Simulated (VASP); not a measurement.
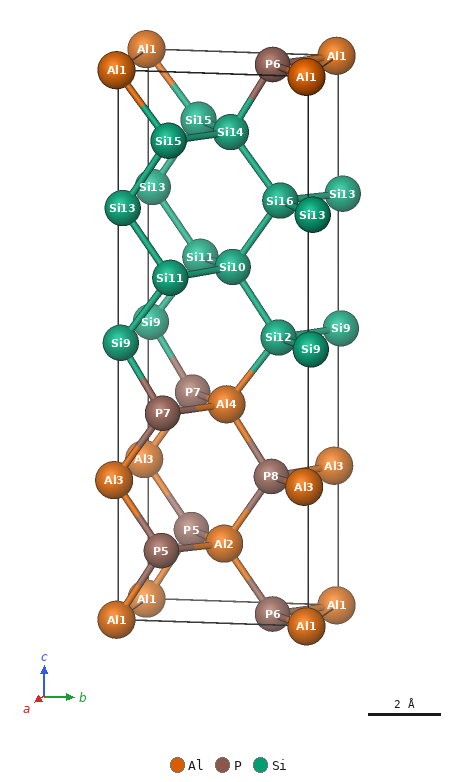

Fig. 1: The input geometry (ball-and-stick view of the cell of the calculation, seen slightly off an axis; atoms are numbered from 1 in the order of the input). An atom can appear more than once, as a periodic image.

# AlSi$_{2}$P: potential calculation (part 1 of 2)

The run: potential calculation of AlSi$_{2}$P (interface cell, 16 atoms in the cell). Method and program: Kohn-Sham DFT of a periodic cell, PBE, VASP PAW PBE potentials, recommended, no spin polarisation (VASP 6.6.1).

## OSZICAR
```
N       E                     dE             d eps       ncg     rms          rms(c)
DAV:   1     0.187954016938E+03    0.18795E+03   -0.24131E+04  1968   0.127E+03
DAV:   2    -0.679056076808E+02   -0.25586E+03   -0.24412E+03  2441   0.183E+02
DAV:   3    -0.857309247199E+02   -0.17825E+02   -0.17600E+02  2454   0.470E+01
DAV:   4    -0.861661002534E+02   -0.43518E+00   -0.43323E+00  2399   0.881E+00
DAV:   5    -0.861802250044E+02   -0.14125E-01   -0.14114E-01  2455   0.155E+00    0.132E+01
DAV:   6    -0.846111898333E+02    0.15690E+01   -0.24312E+00  2375   0.441E+00    0.824E+00
DAV:   7    -0.842484470273E+02    0.36274E+00   -0.18728E+00  2367   0.416E+00    0.184E+00
DAV:   8    -0.842319432155E+02    0.16504E-01   -0.22714E-01  2293   0.156E+00    0.564E-01
DAV:   9    -0.842344620060E+02   -0.25188E-02   -0.99823E-03  2424   0.443E-01    0.219E-01
DAV:  10    -0.842348952875E+02   -0.43328E-03   -0.12879E-03  2395   0.137E-01    0.117E-01
DAV:  11    -0.842353604581E+02   -0.46517E-03   -0.58808E-04  2294   0.998E-02    0.317E-02
DAV:  12    -0.842353819391E+02   -0.21481E-04   -0.32101E-05  2527   0.250E-02    0.232E-02
DAV:  13    -0.842353909504E+02   -0.90113E-05   -0.15148E-05  2359   0.158E-02    0.731E-03
DAV:  14    -0.842353913958E+02   -0.44545E-06   -0.10191E-06  1574   0.494E-03
   1 F= -.84235391E+02 E0= -.84235391E+02  d E =-.563565E-15
```

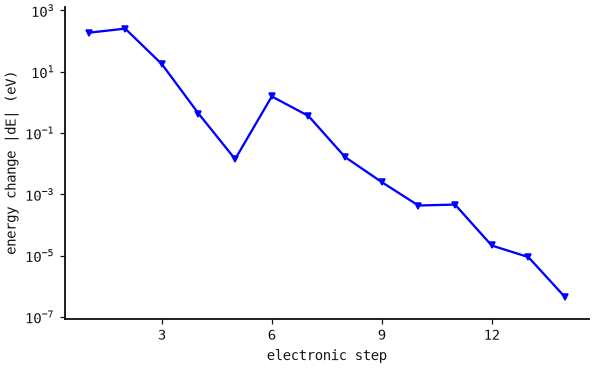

Fig. 2: Convergence of the self-consistent field: energy change |dE| against the electronic step. It takes 14 electronic steps. The density is held fixed in the first few steps, and dE rises again when its update begins.

## Parts of OUTCAR
```
PREC = Accurate
   ENCUT = 520
   EDIFF = 1E-6
   ISMEAR = 0
   LREAL = F
   LASPH = T
   NELM = 60
   ISIF = 2
   GGA = PE

 ion  position               nearest neighbor table
   1  0.000  0.990  1.000-   5 2.38   6 2.39   6 2.39  15 2.46
   2  0.500  0.478  0.125-   5 2.37   5 2.37   8 2.38   6 2.39
   3  0.000  0.978  0.253-   8 2.37   8 2.37   5 2.38   7 2.39
   4  0.500  0.490  0.378-   8 2.38   7 2.39   7 2.39  12 2.46
   5  0.000  0.226  0.128-   2 2.37   2 2.37   3 2.38   1 2.38
   6  0.500  0.732  1.000-  14 2.30   1 2.39   1 2.39   2 2.39
   7  0.000  0.233  0.378-   9 2.30   4 2.39   4 2.39   3 2.39
   8  0.500  0.726  0.250-   3 2.37   3 2.37   2 2.38   4 2.38
   9  0.000  0.013  0.504-   7 2.30  12 2.36  12 2.36  11 2.37
  10  0.500  0.523  0.629-  12 2.36  11 2.36  11 2.36  16 2.37
  11  0.000  0.273  0.625-  10 2.36  10 2.36  13 2.37   9 2.37
  12  0.500  0.764  0.503-  10 2.36   9 2.36   9 2.36   4 2.46
  13  0.000  0.023  0.749-  15 2.36  16 2.36  16 2.36  11 2.37
  14  0.500  0.513  0.874-   6 2.30  15 2.36  15 2.36  16 2.37
  15  0.000  0.264  0.875-  13 2.36  14 2.36  14 2.36   1 2.46
  16  0.500  0.773  0.753-  13 2.36  13 2.36  10 2.37  14 2.37

  LATTYP: Found a simple orthorhombic cell.
 ALAT       =     3.8596256218
 B/A-ratio  =     1.4142135624
 C/A-ratio  =     4.0417672574

  Lattice vectors:

 A1 = (   3.8596256218,   0.0000000000,   0.0000000000)
 A2 = (   0.0000000000,   5.4583349000,   0.0000000000)
 A3 = (   0.0000000000,   0.0000000000,  15.5997084639)

Analysis of symmetry for initial positions (statically):
=====================================================================
 Subroutine PRICEL returns:
 Original cell was already a primitive cell.

 Routine SETGRP: Setting up the symmetry group for a
 simple orthorhombic supercell.

 Subroutine GETGRP returns: Found  2 space group operations
 (whereof  2 operations were pure point group operations)
 out of a pool of  8 trial point group operations.

The static configuration has the point symmetry C_1h.

Analysis of symmetry for dynamics (positions and initial velocities):
=====================================================================
 Subroutine PRICEL returns:
 Original cell was already a primitive cell.

 Routine SETGRP: Setting up the symmetry group for a
 simple orthorhombic supercell.

 Subroutine GETGRP returns: Found  2 space group operations
 (whereof  2 operations were pure point group operations)
 out of a pool of  8 trial point group operations.

The dynamic configuration has the point symmetry C_1h.

 Subroutine INISYM returns: Found  2 space group operations
 (whereof  2 operations are pure point group operations),
 and found     1 'primitive' translations

----------------------------------------------------------------------------------------

                                     Primitive cell

  volume of cell :     328.6411

  direct lattice vectors                    reciprocal lattice vectors
     3.859625622  0.000000000  0.000000000     0.259092487  0.000000000  0.000000000
     0.000000000  5.458334900  0.000000000     0.000000000  0.183206054  0.000000000
     0.000000000  0.000000000 15.599708464     0.000000000  0.000000000  0.064103762

  length of vectors
     3.859625622  5.458334900 15.599708464     0.259092487  0.183206054  0.064103762

  position of ions in fractional coordinates (direct lattice)
     0.000000000  0.990050231  0.999554637
     0.500000000  0.477807202  0.124735827
     0.000000000  0.977789258  0.253368856
     0.500000000  0.489926837  0.378452120
     0.000000000  0.226423609  0.128130694
     0.500000000  0.732418377  0.999764205
     0.000000000  0.232506221  0.378236941
     0.500000000  0.726444237  0.249972038
     0.000000000  0.012862179  0.503770965
     0.500000000  0.522869587  0.628777849
     0.000000000  0.273304354  0.625152858
     0.500000000  0.764305017  0.503364517
     0.000000000  0.022904838  0.749030044
     0.500000000  0.512913484  0.874098798
     0.000000000  0.264189071  0.874518550
     0.500000000  0.773285500  0.752661626

  ion indices of the primitive-cell ions
   primitive index   ion index
                 1           1
                 2           2
                 3           3
                 4           4
                 5           5
                 6           6
                 7           7
                 8           8
                 9           9
                10          10
                11          11
                12          12
                13          13
                14          14
                15          15
                16          16

----------------------------------------------------------------------------------------

 KPOINTS: regular mesh

Automatic generation of k-mesh.
 Grid dimensions read from file:
 generate k-points for:    6    4    2

 Generating k-lattice:

  Cartesian coordinates                     Fractional coordinates (reciprocal lattice)
     0.043182081  0.000000000  0.000000000     0.166666667  0.000000000  0.000000000
     0.000000000  0.045801514  0.000000000     0.000000000  0.250000000  0.000000000
     0.000000000  0.000000000  0.032051881     0.000000000  0.000000000  0.500000000

  Length of vectors
     0.043182081  0.045801514  0.032051881

  Shift w.r.t. Gamma in fractional coordinates (k-lattice)
     0.000000000  0.000000000  0.000000000

 Subroutine IBZKPT returns following result:
 ===========================================

 Found     24 irreducible k-points:

 Following reciprocal coordinates:
            Coordinates               Weight
  0.000000  0.000000  0.000000      1.000000
  0.166667  0.000000  0.000000      2.000000
  0.333333  0.000000  0.000000      2.000000
  0.500000  0.000000  0.000000      1.000000
  0.000000  0.250000  0.000000      2.000000
  0.166667  0.250000  0.000000      4.000000
  0.333333  0.250000  0.000000      4.000000
  0.500000  0.250000  0.000000      2.000000
  0.000000  0.500000  0.000000      1.000000
  0.166667  0.500000  0.000000      2.000000
  0.333333  0.500000  0.000000      2.000000
  0.500000  0.500000  0.000000      1.000000
  0.000000  0.000000  0.500000      1.000000
  0.166667  0.000000  0.500000      2.000000
  0.333333  0.000000  0.500000      2.000000
  0.500000  0.000000  0.500000      1.000000
  0.000000  0.250000  0.500000      2.000000
  0.166667  0.250000  0.500000      4.000000
  0.333333  0.250000  0.500000      4.000000
  0.500000  0.250000  0.500000      2.000000
  0.000000  0.500000  0.500000      1.000000
  0.166667  0.500000  0.500000      2.000000
  0.333333  0.500000  0.500000      2.000000
  0.500000  0.500000  0.500000      1.000000
   k-points           NKPTS =     24   k-points in BZ     NKDIM =     24   number of bands    NBANDS=     41
   number of dos      NEDOS =    301   number of ions     NIONS =     16
   total plane-waves  NPLWV = 151200
   dimension x,y,z NGX =    30 NGY =   42 NGZ =  120
   dimension x,y,z NGXF=    60 NGYF=   84 NGZF=  240
   ions per type =               4   4   8
   NGX,Y,Z   is equivalent  to a cutoff of  12.92, 12.79, 12.79 a.u.
   NGXF,Y,Z  is equivalent  to a cutoff of  25.84, 25.58, 25.58 a.u.
 SYSTEM =  unknown system
   PREC   = accura    normal or accurate (medium, high low for compatibility)
   ISTART =      0    job   : 0-new  1-cont  2-samecut
   ICHARG =      2    charge: 1-file 2-atom 10-const
   ISPIN  =      1    spin polarized calculation?
   LNONCOLLINEAR =      F non collinear calculations
   LSORBIT =      F    spin-orbit coupling
   LASPH  =      T    aspherical Exc in radial PAW
   ENCUT  =  520.0 eV  38.22 Ry    6.18 a.u.   7.18 10.15 29.01*2*pi/ulx,y,z
   NELM   =     60;   NELMIN=  2; NELMDL= -5     # of ELM steps
   EDIFF  = 0.1E-05   stopping-criterion for ELM
   LREAL  =      F    real-space projection
   EDIFFG = 0.1E-04   stopping-criterion for IOM
   NSW    =      0    number of steps for IOM
   IBRION =     -1    ionic relax: 0-MD 1-quasi-New 2-CG
   NFREE  =      0    steps in history (QN), initial steepest desc. (CG)
   ISIF   =      2    stress and relaxation
   ISYM   =      2    0-nonsym 1-usesym 2-fastsym
   POTIM  = 0.5000    time-step for ionic-motion
   TEBEG  =    0.0;   TEEND  =   0.0 temperature during run
   PSTRESS=    0.0 pullay stress
   NELECT =      64.0000    total number of electrons
   NUPDOWN=      -1.0000    fix difference up-down
   EMIN   =  10.00;   EMAX   =-10.00  energy-range for DOS
   EFERMI =   0.00;   METHOD = LEGACY
   ISMEAR =     0;   SIGMA  =   0.05  broadening in eV -4-tet -1-fermi 0-gaus
   EFERMI_NEDOS =   21; number of points for ismear=-14 and -15
   IALGO  =     38    algorithm
   IMIX   =      4    mixing-type and parameters
     AMIX     =   0.40;   BMIX     =  1.00
     AMIX_MAG =   1.60;   BMIX_MAG =  1.00
  volume/ion in A,a.u.               =      20.54       138.61
  Fermi-wavevector in a.u.,A,eV,Ry     =   0.948916  1.793190 12.251239  0.900441
  Thomas-Fermi vector in A             =   2.077149
   LORBIT       =      0    0 simple, 1 ext, 2 COOP (PROOUT), +10 PAW based schemes
   GGA     = PE    functional components
   LHFCALC =     F    Hartree Fock is set to
   AEXX    =    0.0000 exact exchange contribution
   IVDW    =     0    specifies the selected vdW correction
   LEPSILON=     F    determine dielectric tensor
   LRPA    =     F    only Hartree local field effects (RPA)
 non-spin polarized calculation
 Gauss-broadening in eV      SIGMA  =   0.05
  energy-cutoff  :      520.00
  volume of cell :      328.64
 maximum number of plane-waves:      8904
 NGX is ok and might be reduce to    30
   NGX = 15   NGY = 21   NGZ = 59

 number of electron      64.0000000 magnetization

 Free energy of the ion-electron system (eV)
  ---------------------------------------------------
  ext. energy  EPLUGINS =         0.00000000
  ---------------------------------------------------
  free energy    TOTEN  =       -84.23539140 eV

  energy without entropy =      -84.23539140  energy(sigma->0) =      -84.23539140

 E-fermi :   5.6410     XC(G=0):  -9.2429     alpha+bet :-11.5135

 val. band max:        5.3763833907   @ k =   0.0000   0.0000   0.5000
 cond. band min:       6.1748614581   @ k =   0.0000   0.0000   0.0000
 fundamental gap:      0.7984780674
 Fermi energy:         5.6409849168

 k-point     1 :       0.0000    0.0000    0.0000
  band No.  band energies     occupation
      1      -6.8042      2.00000
      2      -6.4250      2.00000
      3      -6.0637      2.00000
      4      -5.2692      2.00000
      5      -4.8910      2.00000
      6      -4.3478      2.00000
      7      -3.2251      2.00000
      8      -2.4771      2.00000
      9      -1.9156      2.00000
     10      -1.0715      2.00000
     11      -0.5053      2.00000
     12       0.0676      2.00000
     13       0.2770      2.00000
     14       1.2329      2.00000
     15       1.3095      2.00000
     16       1.6132      2.00000
     17       1.7577      2.00000
     18       2.2551      2.00000
     19       2.5208      2.00000
     20       2.5769      2.00000
     21       2.9227      2.00000
     22       3.0201      2.00000
     23       3.0563      2.00000
     24       3.6600      2.00000
     25       3.6660      2.00000
     26       3.8370      2.00000
     27       4.0025      2.00000
     28       4.5728      2.00000
     29       4.9828      2.00000
     30       5.1701      2.00000
     31       5.2358      2.00000
     32       5.3720      2.00000
     33       6.1749      0.00000
     34       6.4673      0.00000
     35       6.8649      0.00000
     36       7.0518      0.00000
     37       7.8325      0.00000
     38       8.0441      0.00000
     39       8.1591      0.00000
     40       8.2872      0.00000
     41       8.3479      0.00000
```

The VASP run behind this (16 atoms in its input) took 72 s (wall time) on 8 MPI ranks of Intel Xeon Platinum 8259CL (Skylake/Cascade Lake). Launch command: `mpirun -np 8 vasp_std > vasp.out`. The host was shared with other jobs.
